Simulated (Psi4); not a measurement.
# TiH4O4 (SMILES O[Ti](O)(O)O): HF/STO-3G

What is the energy change on altering one bond length of TiH4O4 at HF/STO-3G? 

The results are computed with Psi4 1.11.

## (1) The system as given

TiH4O4: 9 atoms, total charge 0, spin state singlet. SMILES: `O[Ti](O)(O)O`. Geometry: relaxed at PBE0-D4/def2-TZVP. This is one conformer, not always the lowest.

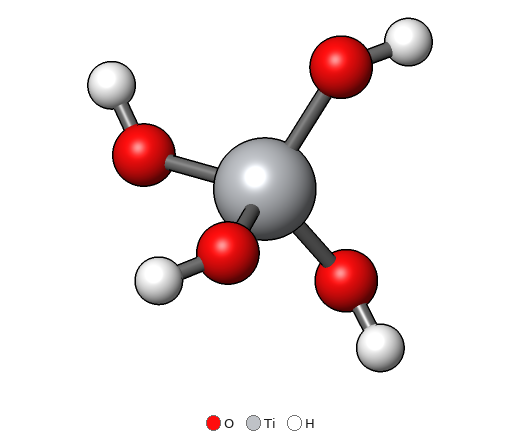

Viewed from a chosen angle; oxygen red, titanium light grey, hydrogen white.

## (2) Energy and gradient at HF/STO-3G

File job.json:

```json
{
  "schema_name": "qcschema_input",
  "schema_version": 1,
  "molecule": {
    "schema_name": "qcschema_molecule",
    "schema_version": 2,
    "symbols": ["O", "Ti", "O", "O", "O", "H", "H", "H", "H"],
    "geometry": [-0.2366882, 2.39690972, -2.40511113, 0.00013228, 0.00017008, -9.449e-05, 3.12127954, -1.35173999, -0.12494869, -2.33500229, -2.41733766, -0.53636097, -0.54894654, 1.37247029, 3.06574049, -1.53723551, 2.67197825, -3.63377326, 4.29153023, -1.67424065, 1.21789069, -2.122427, -4.11251648, -1.13487502, -0.63262361, 3.11428755, 3.55153238],
    "molecular_charge": 0,
    "molecular_multiplicity": 1,
    "fix_symmetry": "c1",
    "fix_com": true,
    "fix_orientation": true
  },
  "driver": "gradient",
  "model": {
    "method": "scf",
    "basis": "STO-3G"
  },
  "keywords": {
    "puream": true,
    "e_convergence": 1e-09,
    "d_convergence": 1e-08,
    "scf_type": "pk"
  }
}
```

Run with:

```console
$ psi4 --qcschema job.json -n 1 --memory 2200MB
```

stdout:

```text
Psi4 1.11 release

gradient() will perform analytic gradient computation.

   => Loading Basis Set <=

    Name: STO-3G
    Role: ORBITAL
    Keyword: BASIS

         ---------------------------------------------------------
                                   SCF
                              RHF Reference
                        1 Threads,   2098 MiB Core
         ---------------------------------------------------------

  ==> Geometry <==

    Molecular point group: c1
    Full point group: C1

    Geometry (in Bohr), charge = 0, multiplicity = 1:

       Center              X                  Y                   Z               Mass
    ------------   -----------------  -----------------  -----------------  -----------------
         O           -0.236688200000     2.396909720000    -2.405111130000    15.994914619570
         TI           0.000132280000     0.000170080000    -0.000094490000    47.947941980000
         O            3.121279540000    -1.351739990000    -0.124948690000    15.994914619570
         O           -2.335002290000    -2.417337660000    -0.536360970000    15.994914619570
         O           -0.548946540000     1.372470290000     3.065740490000    15.994914619570
         H           -1.537235510000     2.671978250000    -3.633773260000     1.007825032230
         H            4.291530230000    -1.674240650000     1.217890690000     1.007825032230
         H           -2.122427000000    -4.112516480000    -1.134875020000     1.007825032230
         H           -0.632623610000     3.114287550000     3.551532380000     1.007825032230

  Running in c1 symmetry.

  Rotational constants: A =      0.10945  B =      0.10943  C =      0.10649 [cm^-1]
  Rotational constants: A =   3281.16577  B =   3280.70549  C =   3192.59219 [MHz]
  Nuclear repulsion =  327.335093244906091

  Charge       = 0
  Multiplicity = 1
  Electrons    = 58
  Nalpha       = 29
  Nbeta        = 29

  ==> Algorithm <==

  SCF Algorithm Type is PK.
  DIIS enabled.
  MOM disabled.
  Fractional occupation disabled.
  Guess Type is SAD.
  Energy threshold   = 1.00e-09
  Density threshold  = 1.00e-08
  Integral threshold = 1.00e-12

  ==> Primary Basis <==

  Basis Set: STO-3G
    Blend: STO-3G
    Number of shells: 24
    Number of basis functions: 42
    Number of Cartesian functions: 43
    Spherical Harmonics?: true
    Max angular momentum: 2

  ==> Integral Setup <==

  Using in-core PK algorithm.
   Calculation information:
      Number of atoms:                   9
      Number of AO shells:              24
      Number of primitives:             72
      Number of atomic orbitals:        43
      Number of basis functions:        42

      Integral cutoff                 1.00e-12
      Number of threads:                 1

  Performing in-core PK
  Using 816312 doubles for integral storage.
  We computed 39895 shell quartets total.
  Whereas there are 45150 unique shell quartets.

  ==> DiskJK: Disk-Based J/K Matrices <==

    J tasked:                  Yes
    K tasked:                  Yes
    wK tasked:                  No
    Memory [MiB]:             1573
    Schwarz Cutoff:          1E-12

  Minimum eigenvalue in the overlap matrix is 2.7322874621E-01.
  Reciprocal condition number of the overlap matrix is 1.3299974928E-01.
    Using symmetric orthogonalization.

  ==> Pre-Iterations <==

  SCF Guess: Superposition of Atomic Densities via on-the-fly atomic UHF (no occupation information).

   -------------------------
    Irrep   Nso     Nmo
   -------------------------
     A         42      42
   -------------------------
    Total      42      42
   -------------------------

  ==> Iterations <==

                        Total Energy        Delta E     RMS |[F,P]|

   @RHF iter SAD: -1133.96878336120403   -1.13397e+03   0.00000e+00
   @RHF iter   1: -1137.54885154227622   -3.58007e+00   1.45283e-02 ADIIS/DIIS
   @RHF iter   2: -1137.73936582569559   -1.90514e-01   8.13470e-03 ADIIS/DIIS
   @RHF iter   3: -1137.80614918533456   -6.67834e-02   9.88280e-04 ADIIS/DIIS
   @RHF iter   4: -1137.80737036191704   -1.22118e-03   1.05670e-04 ADIIS/DIIS
   @RHF iter   5: -1137.80739194056150   -2.15786e-05   1.88216e-05 DIIS
   @RHF iter   6: -1137.80739297434980   -1.03379e-06   3.82399e-06 DIIS
   @RHF iter   7: -1137.80739301922017   -4.48704e-08   5.97874e-07 DIIS
   @RHF iter   8: -1137.80739302051211   -1.29194e-09   1.64901e-07 DIIS
   @RHF iter   9: -1137.80739302062693   -1.14824e-10   2.05481e-08 DIIS
   @RHF iter  10: -1137.80739302062693    0.00000e+00   6.02152e-09 DIIS
  Energy and wave function converged.

  ==> Post-Iterations <==

    Orbital Energies [Eh]
    ---------------------

    Doubly Occupied:

       1A   -181.617918     2A    -21.401463     3A    -20.198602
       4A    -20.198566     5A    -20.198561     6A    -20.198544
       7A    -17.985720     8A    -17.985630     9A    -17.985630
      10A     -3.004376    11A     -1.945798    12A     -1.945202
      13A     -1.945198    14A     -1.206448    15A     -1.191886
      16A     -1.191733    17A     -1.191720    18A     -0.562614
      19A     -0.551740    20A     -0.547982    21A     -0.547960
      22A     -0.403336    23A     -0.400487    24A     -0.396603
      25A     -0.388759    26A     -0.388756    27A     -0.342154
      28A     -0.339620    29A     -0.339601

    Virtual:

      30A      0.367880    31A      0.373131    32A      0.376501
      33A      0.376512    34A      0.404507    35A      0.447333
      36A      0.634977    37A      0.637946    38A      0.638005
      39A      0.778682    40A      0.896763    41A      0.896838
      42A      0.910154

    Final Occupation by Irrep:
              A
    DOCC [    29 ]
    NA   [    29 ]
    NB   [    29 ]

  @RHF Final Energy: -1137.80739302062693

   => Energetics <=

    Nuclear Repulsion Energy =            327.3350932449060906
    One-Electron Energy =               -2217.0797558314629896
    Two-Electron Energy =                 751.9372695659299097
    Total Energy =                      -1137.8073930206269324

Computation Completed

Properties will be evaluated at   0.000000,   0.000000,   0.000000 [a0]

Properties computed using the SCF density matrix

 Multipole Moments:

 ------------------------------------------------------------------------------------
     Multipole            Electronic (a.u.)      Nuclear  (a.u.)        Total (a.u.)
 ------------------------------------------------------------------------------------

 L = 1.  Multiply by 2.5417464519 to convert [e a0] to [Debye]
 Dipole X            :         -0.0078053            0.0072944           -0.0005110
 Dipole Y            :         -0.0055716            0.0056693            0.0000977
 Dipole Z            :          0.0073808           -0.0067464            0.0006344
 Magnitude           :                                                    0.0008204

 ------------------------------------------------------------------------------------

	total time  =          0 seconds =       0.00 minutes

         ------------------------------------------------------------
                                   SCF GRAD
         ------------------------------------------------------------

  ==> Geometry <==

    Molecular point group: c1
    Full point group: C1

    Geometry (in Bohr), charge = 0, multiplicity = 1:

       Center              X                  Y                   Z               Mass
    ------------   -----------------  -----------------  -----------------  -----------------
         O           -0.236688200000     2.396909720000    -2.405111130000    15.994914619570
         TI           0.000132280000     0.000170080000    -0.000094490000    47.947941980000
         O            3.121279540000    -1.351739990000    -0.124948690000    15.994914619570
         O           -2.335002290000    -2.417337660000    -0.536360970000    15.994914619570
         O           -0.548946540000     1.372470290000     3.065740490000    15.994914619570
         H           -1.537235510000     2.671978250000    -3.633773260000     1.007825032230
         H            4.291530230000    -1.674240650000     1.217890690000     1.007825032230
         H           -2.122427000000    -4.112516480000    -1.134875020000     1.007825032230
         H           -0.632623610000     3.114287550000     3.551532380000     1.007825032230

  Nuclear repulsion =  327.335093244906091

  ==> Basis Set <==

  Basis Set: STO-3G
    Blend: STO-3G
    Number of shells: 24
    Number of basis functions: 42
    Number of Cartesian functions: 43
    Spherical Harmonics?: true
    Max angular momentum: 2

  ==> DirectJKGrad: Integral-Direct SCF Gradients <==

    Gradient:                    1
    J tasked:                  Yes
    K tasked:                  Yes
    wK tasked:                  No
    Integrals threads:           1
    Schwarz Cutoff:          1E-12

  -Total Gradient:
     Atom            X                  Y                   Z
    ------   -----------------  -----------------  -----------------
       1       -0.022691114664     0.027259343408    -0.039373809471
       2        0.000023469118    -0.000009077720    -0.000016710381
       3        0.045526644723    -0.018985277753     0.019330376046
       4       -0.018441065920    -0.047067227548    -0.015707070127
       5       -0.004431651269     0.038798630366     0.035785850527
       6        0.017792966363    -0.003053800325     0.015910537685
       7       -0.014915957041     0.004103185195    -0.018439018308
       8       -0.003668625525     0.022271704727     0.008132482205
       9        0.000805334216    -0.023317480348    -0.005622638176

	total time  =          1 seconds =       0.02 minutes

    Psi4 run time: 0:00:01.67
```

The result, in JSON:

```text
{
 "driver": "gradient",
 "model": {
  "method": "scf",
  "basis": "STO-3G"
 },
 "success": true,
 "return_result": [-0.02269111466441548, 0.027259343407722375, -0.03937380947127092, 2.3469118325627103e-05, -9.07772029697584e-06, -1.6710380875368212e-05, 0.045526644723256945, -0.018985277753121574, 0.019330376046001574, -0.0184410659203722, -0.047067227547756024, -0.015707070127201933, -0.004431651269298162, 0.03879863036557257, 0.035785850527145446, 0.017792966362883023, -0.0030538003245902667, 0.015910537685421056, -0.014915957041201994, 0.004103185195476838, -0.018439018308125055, -0.0036686255247833435, 0.022271704727090003, 0.008132482204528016, 0.0008053342158823758, -0.023317480348372388, -0.005622638176142558],
 "properties": {
  "calcinfo_nbasis": 42,
  "calcinfo_nmo": 42,
  "calcinfo_nalpha": 29,
  "calcinfo_nbeta": 29,
  "calcinfo_natom": 9,
  "nuclear_repulsion_energy": 327.3350932449061,
  "return_energy": -1137.807393020627,
  "return_gradient": [-0.02269111466441548, 0.027259343407722375, -0.03937380947127092, 2.3469118325627103e-05, -9.07772029697584e-06, -1.6710380875368212e-05, 0.045526644723256945, -0.018985277753121574, 0.019330376046001574, -0.0184410659203722, -0.047067227547756024, -0.015707070127201933, -0.004431651269298162, 0.03879863036557257, 0.035785850527145446, 0.017792966362883023, -0.0030538003245902667, 0.015910537685421056, -0.014915957041201994, 0.004103185195476838, -0.018439018308125055, -0.0036686255247833435, 0.022271704727090003, 0.008132482204528016, 0.0008053342158823758, -0.023317480348372388, -0.005622638176142558],
  "scf_one_electron_energy": -2217.079755831463,
  "scf_two_electron_energy": 751.9372695659299,
  "scf_dipole_moment": [-0.000510996224432958, 9.768638261231644e-05, 0.0006343611374135527],
  "scf_total_energy": -1137.807393020627,
  "scf_total_gradient": [-0.02269111466441548, 0.027259343407722375, -0.03937380947127092, 2.3469118325627103e-05, -9.07772029697584e-06, -1.6710380875368212e-05, 0.045526644723256945, -0.018985277753121574, 0.019330376046001574, -0.0184410659203722, -0.047067227547756024, -0.015707070127201933, -0.004431651269298162, 0.03879863036557257, 0.035785850527145446, 0.017792966362883023, -0.0030538003245902667, 0.015910537685421056, -0.014915957041201994, 0.004103185195476838, -0.018439018308125055, -0.0036686255247833435, 0.022271704727090003, 0.008132482204528016, 0.0008053342158823758, -0.023317480348372388, -0.005622638176142558],
  "scf_iterations": 10
 }
}
```

It took 2.7 s on 1 thread of Intel Xeon Platinum 8375C at 2.90GHz (Ice Lake), shared host; peak memory 0.2 GiB.

(Part 1 of 2 ends here.)
